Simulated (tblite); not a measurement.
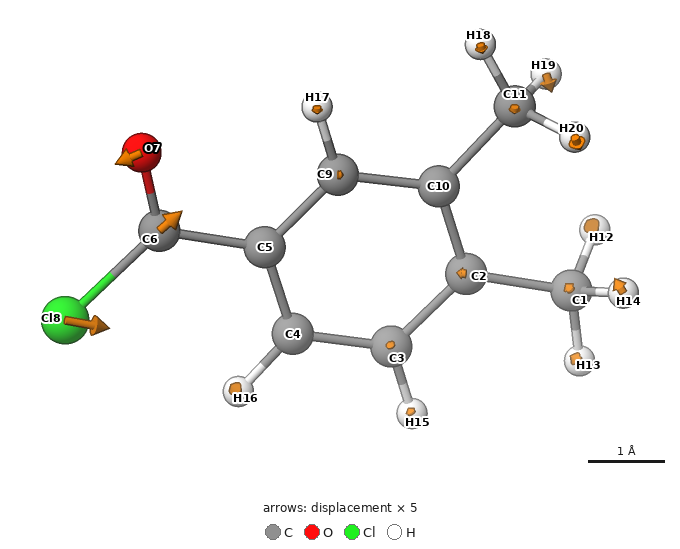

This is a relaxation of C9H9ClO. The starting structure is drawn; orange arrows show the displacements, magnified 5 times. The two geometries are superimposed by the best rigid fit.

Style: ball-and-stick. Shown at a tilt.

These are results of tblite 0.8.0, GFN2-xTB geometry optimisation, gas phase, not measurements. 

Q: Which element moves most?

A: Chlorine: up to 0.13 Å, against 0.08 Å for carbon.

Q: What happened in the run?

A: Over 30 geometry steps the energy falls by 24.5 kJ/mol. The largest move after the best rigid fit is that of Cl8, 0.13 Å. Largest moves by element: Cl 0.13 Å, C 0.08 Å, O 0.08 Å, H 0.06 Å. Near-neighbour distances that change, for instance: C6–O7 1.234 → 1.190 Å, C5–C6 1.495 → 1.458 Å, C9–C10 1.413 → 1.383 Å, C2–C3 1.416 → 1.391 Å. Among the angles between lasting bonds that change: C5–C6–O7 117.6° → 127.5°, C5–C6–Cl8 120.4° → 114.3°, O7–C6–Cl8 122.0° → 118.2°.
